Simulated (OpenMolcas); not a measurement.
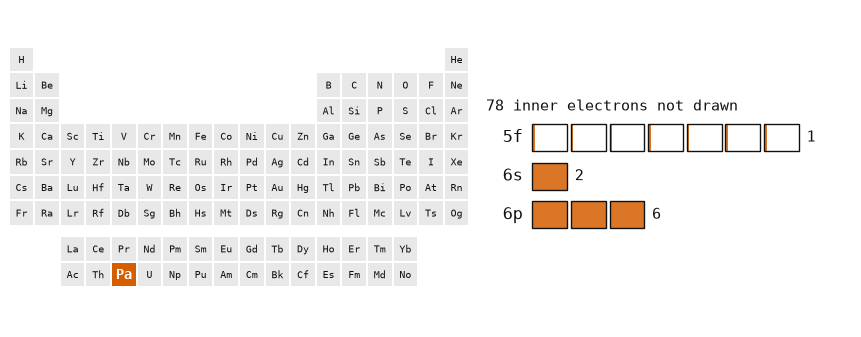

Left, the place of protactinium in the periodic table; right, the outer shells of the leading configuration of the lowest level: a box for each of the 2l + 1 orbitals, shaded by the share of the shell that is filled, with the electron count at the right.

Multiconfigurational calculation for Pa⁴⁺ complex

System: Pa⁴⁺ with 6 ligands (Br; octahedron, 2.81 Å), neutralised by 6 outer point charges of +0.33 e, whose field is part of the energies.
Method: state-averaged CASSCF, active space 1 electron in the shell 5f, basis ANO-RCC-VDZP on the metal and ANO-RCC-VDZP on the ligands, DKH2 scalar Hamiltonian, spin-orbit coupling by RASSI with atomic mean-field integrals (OpenMolcas).

The program's output (extracts):
```
--- SEWARD ---
Basis set label: PA.ANO-RCC...8S7P5D3F1G.

      Electronic valence basis set:
      ------------------
      Associated Effective Charge  91.000000 au
      Associated Actual Charge     91.000000 au
      Nuclear Model: Point charge

      Shell  nPrim  nBasis  Cartesian Spherical Contaminant
         s      27       8        X
         p      24       7        X
         d      18       5                 X
         f      14       3                 X
         g       6       1                 X
                  Relativistic Douglas-Kroll-Hess integrals:
                    - DKH order of Hamiltonian: 2
                    - DKH order of Properties : 0
                  Atomic mean-field integrals
--- RASSCF ---
Wave function specifications:
      -----------------------------

      Number of closed shell electrons         302
      Number of electrons in active shells       1
      Max number of holes in RAS1 space          0
      Max nr of electrons in RAS3 space          0
      Number of inactive orbitals              151
      Number of active orbitals                  7
      Number of secondary orbitals              88
      Spin quantum number                      0.5
      State symmetry                             2
Orbital specifications:
      -----------------------

      Symmetry species                           1   2
                                                ag  au
      Frozen orbitals                            0   0
      Inactive orbitals                         75  76
      Active orbitals                            0   7
      RAS1 orbitals                              0   0
      RAS2 orbitals                              0   7
      RAS3 orbitals                              0   0
      Secondary orbitals                        48  40
      Deleted orbitals                           0   0
      Number of basis functions                123 123
      Number of CSFs                             7
      Number of root(s) required                 7
      Iter CI   SX   CI       RASSCF       Energy    max ROT     max BLB   max BLB  Level Ln srch  Step   QN
          iter iter root      energy       change     param      element    value   shift minimum  type update
 Nr of preliminary CI iterations:   1
      Total energies have been shifted. Add               -42000.00 au
        1   1   16    0  -804.03690195    0.00E+00  -8.33E-02   70  87 1  2.78E-01*  0.91   0.00    SX    NO
        2   1   16    0  -804.53779633   -5.01E-01* -6.69E-02   70  87 1  1.81E-01*  0.66   0.00    SX    NO
        3   1   15    0  -804.69005467   -1.52E-01* -3.19E-02   70  87 1  8.50E-02*  0.64   0.00    SX    NO
        4   1   15    0  -804.72399283   -3.39E-02* -1.44E-02   70  87 1  3.94E-02*  0.67   0.00    SX    NO
        5   1   14    0  -804.73317019   -9.18E-03* -1.57E-02   70  87 1  2.02E-02*  0.68   2.23    LS   YES
        6   1   14    0  -804.73717701   -4.01E-03* -3.45E-03   29  91 2 -8.83E-03*  0.69   1.12    QN   YES
        7   1   13    0  -804.73776653   -5.90E-04* -2.20E-03   29  91 2 -4.16E-03*  0.68   1.65    LS   YES
        8   1   12    0  -804.73787499   -1.08E-04* -1.41E-03   20  94 2 -2.69E-03*  0.68   1.02    QN   YES
        9   1   11    0  -804.73794886   -7.39E-05* -8.24E-04   70  87 1 -1.14E-03*  0.68   1.59    LS   YES
       10   1   11    0  -804.73796054   -1.17E-05* -3.98E-04   16  91 1  1.31E-03*  0.68   1.01    QN   YES
       11   1   11    0  -804.73797093   -1.04E-05* -2.78E-04   70  87 1 -3.80E-04*  0.68   1.70    LS   YES
       12   1   10    0  -804.73797306   -2.13E-06* -1.37E-04   18  93 1 -6.81E-04*  0.68   1.01    QN   YES
       13   1    9    0  -804.73797430   -1.25E-06* -1.58E-04   70  87 1 -2.08E-04*  0.68   1.38    QN   YES
       14   1    8    0  -804.73797462   -3.22E-07* -4.82E-05   18  95 2 -6.54E-05   0.68   1.23    QN   YES
       15   1    7    0  -804.73797466   -3.56E-08* -1.66E-05   20  95 1  2.94E-05   0.68   1.43    QN   YES
       16   1    7    0  -804.73797467   -7.23E-09  -6.64E-06   71  80 2 -8.93E-06   0.68   1.48    QN   YES
      Convergence after 16 iterations
       17   1    7    0  -804.73797467   -1.04E-09  -6.64E-06   71  80 2 -5.85E-06   0.68   1.48    QN   YES
      Natural orbitals and occupation numbers for root  1
      sym 2:   0.000000   1.000000   0.000000  -0.000000   0.000000   0.000000  -0.000000
      Natural orbitals and occupation numbers for root  2
      sym 2:   0.000000   0.000000   0.000000  -0.000000   0.000000   1.000000  -0.000000
      Natural orbitals and occupation numbers for root  3
      sym 2:  -0.000000   1.000000   0.000000   0.000000  -0.000000  -0.000000   0.000000
::    RASSCF root number  1 Total energy: -42804.74486107
::    RASSCF root number  2 Total energy: -42804.74081609
::    RASSCF root number  3 Total energy: -42804.74081609
::    RASSCF root number  4 Total energy: -42804.74081609
::    RASSCF root number  5 Total energy: -42804.73283778
::    RASSCF root number  6 Total energy: -42804.73283778
::    RASSCF root number  7 Total energy: -42804.73283778
--- RASSI ---
SPIN-FREE ENERGIES:
  (Shifted by EMIN (a.u.) =     -42804.7448610678)

 SF State       Relative EMIN(au)   Rel lowest level(eV)    D:o, cm**(-1)

     1             0.0000000000        0.0000000000              0.0000
     2             0.0040449763        0.1100694122            887.7697
     3             0.0040449763        0.1100694122            887.7697
     4             0.0040449763        0.1100694122            887.7697
     5             0.0120232876        0.3271703238           2638.8066
     6             0.0120232876        0.3271703238           2638.8066
     7             0.0120232876        0.3271703238           2638.8066
     Dipole printing threshold changed to   1.00000000E+00
Eigenvalues of complex Hamiltonian:
   -----------------------------------
  (Shifted by EMIN (a.u.) =     -42804.7448610678)

 SO State       Relative EMIN(au)   Rel lowest level(eV)    D:o, cm**(-1)

     1            -0.0132206804        0.0000000000              0.0000
     2            -0.0132206804        0.0000000000              0.0000
     3            -0.0066194874        0.1796276123           1448.7944
     4            -0.0066194874        0.1796276123           1448.7944
     5            -0.0066194873        0.1796276165           1448.7944
     6            -0.0066194873        0.1796276165           1448.7944
     7             0.0134759471        0.7264522446           5859.2325
     8             0.0134759471        0.7264522446           5859.2325
     9             0.0191721213        0.8814530406           7109.3982
    10             0.0191721213        0.8814530406           7109.3982
    11             0.0191721215        0.8814530454           7109.3983
    12             0.0191721215        0.8814530454           7109.3983
    13             0.0228442569        0.9813769408           7915.3388
    14             0.0228442569        0.9813769408           7915.3388
Weights of the five most important spin-orbit-free states for each spin-orbit state.

 SO State  Total energy (au)           Spin-free states, spin, and weights
 -------------------------------------------------------------------------------------------------------
    1        -0.013221       1 0.5  0.5048    2 0.5  0.1651    3 0.5  0.1651    4 0.5  0.1651    6 0.5  0.0000
    2        -0.013221       1 0.5  0.5048    2 0.5  0.1651    3 0.5  0.1651    4 0.5  0.1651    6 0.5  0.0000
    3        -0.006619       5 0.5  0.3237    4 0.5  0.2658    3 0.5  0.2399    7 0.5  0.0959    6 0.5  0.0673
    4        -0.006619       5 0.5  0.3237    4 0.5  0.2658    3 0.5  0.2399    7 0.5  0.0959    6 0.5  0.0673
    5        -0.006619       2 0.5  0.3346    6 0.5  0.2574    7 0.5  0.2287    3 0.5  0.1022    4 0.5  0.0763
    6        -0.006619       2 0.5  0.3346    6 0.5  0.2574    7 0.5  0.2287    3 0.5  0.1022    4 0.5  0.0763
    7         0.013476       1 0.5  0.4952    4 0.5  0.1683    3 0.5  0.1683    2 0.5  0.1683    7 0.5  0.0000
    8         0.013476       1 0.5  0.4952    4 0.5  0.1683    3 0.5  0.1683    2 0.5  0.1683    7 0.5  0.0000
    9         0.019172       2 0.5  0.3178    6 0.5  0.2691    7 0.5  0.2432    3 0.5  0.0949    4 0.5  0.0742
   10         0.019172       2 0.5  0.3178    6 0.5  0.2691    7 0.5  0.2432    3 0.5  0.0949    4 0.5  0.0742
   11         0.019172       5 0.5  0.3413    4 0.5  0.2504    3 0.5  0.2297    7 0.5  0.0988    6 0.5  0.0729
   12         0.019172       5 0.5  0.3413    4 0.5  0.2504    3 0.5  0.2297    7 0.5  0.0988    6 0.5  0.0729
```

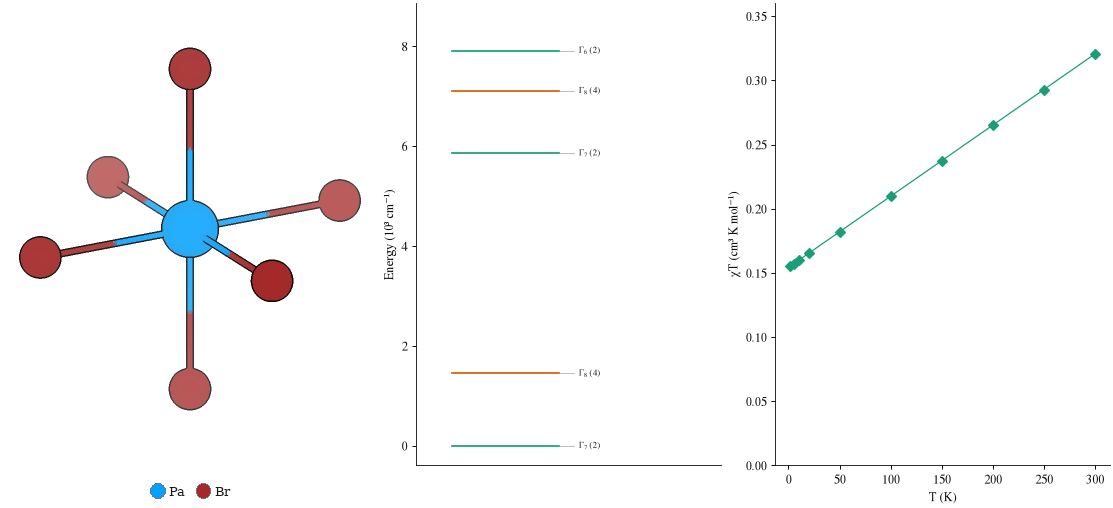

Pa⁴⁺ (5f) with 6 ligands, Br⁻, at 2.81 Å (arrangement: octahedron, Oh), neutralised by outer point charges of +0.33 e, and its levels and susceptibility. Labels give the representation in O, Td, D4 or D3 as the site allows (double group for half-integer spin) where it could be assigned and, in brackets, the degeneracy; spin-free states, where drawn, share the zero of the spin-orbit levels. Powder susceptibility by Van Vleck's formula. The ground level is Γ₇, a Kramers doublet, 100 % from states of spin multiplicity 2, effective J = 2.57, with |mJ| = 3/2 the largest share (83 %). Its principal g values are 1.28, 1.28 and 1.28, isotropic. The next level lies at 1,450 cm⁻¹ (Γ₈). The lowest J multiplet spreads over 1,450 cm⁻¹. χT is 0.155 cm³ K mol⁻¹ at 2 K and 0.321 at 300 K, an effective moment of 1.60 μB. The active orbitals hold 96 to 100 % metal character (Löwdin), and the Mulliken charge of the metal is +1.65.

Input file:
```
&GATEWAY
Coord
7

Pa 0.0 0.0 0.0
Br 2.810000 0.000000 0.000000
Br 0.000000 2.810000 0.000000
Br -2.810000 0.000000 0.000000
Br 0.000000 -2.810000 0.000000
Br 0.000000 0.000000 2.810000
Br 0.000000 0.000000 -2.810000
Basis=Pa.ANO-RCC-VDZP,Br.ANO-RCC-VDZP
Group=XYZ
NoMove
AngMom=0.0 0.0 0.0
AMFI
RICD
XField
3 Angstrom 0
5.410000 0.000000 0.000000 0.333333
0.000000 5.410000 0.000000 0.333333
0.000000 0.000000 5.410000 0.333333
&SEWARD
&RASSCF
FileOrb=start.orb
Symmetry=2
Spin=2
nActEl=1 0 0
Inactive=75 76
Ras2=0 7
CIRoot=7 7 1
SDav=7
CIMx=300
Iter=150 100
PrWF=0.3
OrbListing=Nothing
MaxOrb=0
LevShft=1.0
>>> COPY $Project.JobIph JOB001
&RASSI
NrOfJobIphs=1 7
1 2 3 4 5 6 7
IphNames
JOB001
EJob
SpinOrbit
DIPRint=1.0
SOCoupling=1000.0
Subsets=2
Property=9
'ANGMOM' 1 'ANGMOM' 2 'ANGMOM' 3 'MLTPL  1' 1 'MLTPL  1' 2 'MLTPL  1' 3
'AMFI' 1 'AMFI' 2 'AMFI' 3
SOProperty=3
'ANGMOM' 1 'ANGMOM' 2 'ANGMOM' 3
```

The file start.orb holds starting orbitals from an earlier step. A driver script formed the levels outside the program, from RASSI's spin-orbit matrix and the active-space energies, averaged over the components of each term or state.

Command:
```bash
OMP_NUM_THREADS=1 MOLCAS_MEM=2457 MOLCAS_PROJECT=a pymolcas a.inp > a.log  # once for each step of the input, in one work folder
```

Key numbers:

- outcome: converged
- energy of the lowest spin-free term: −42804.74486 hartree
- energy of the lowest spin-orbit level: −42804.75808 hartree
- largest spread among components of a term: 0.0 cm⁻¹
- hardware: 1 thread of Intel Xeon @ 2.90GHz (Ice Lake), 64 GiB of memory available, shared host
- wall time: 76 s

Notes:

Caveats: covalent bonds, ligand orbitals missing from the active space; distances are set from ionic radii, not optimised.
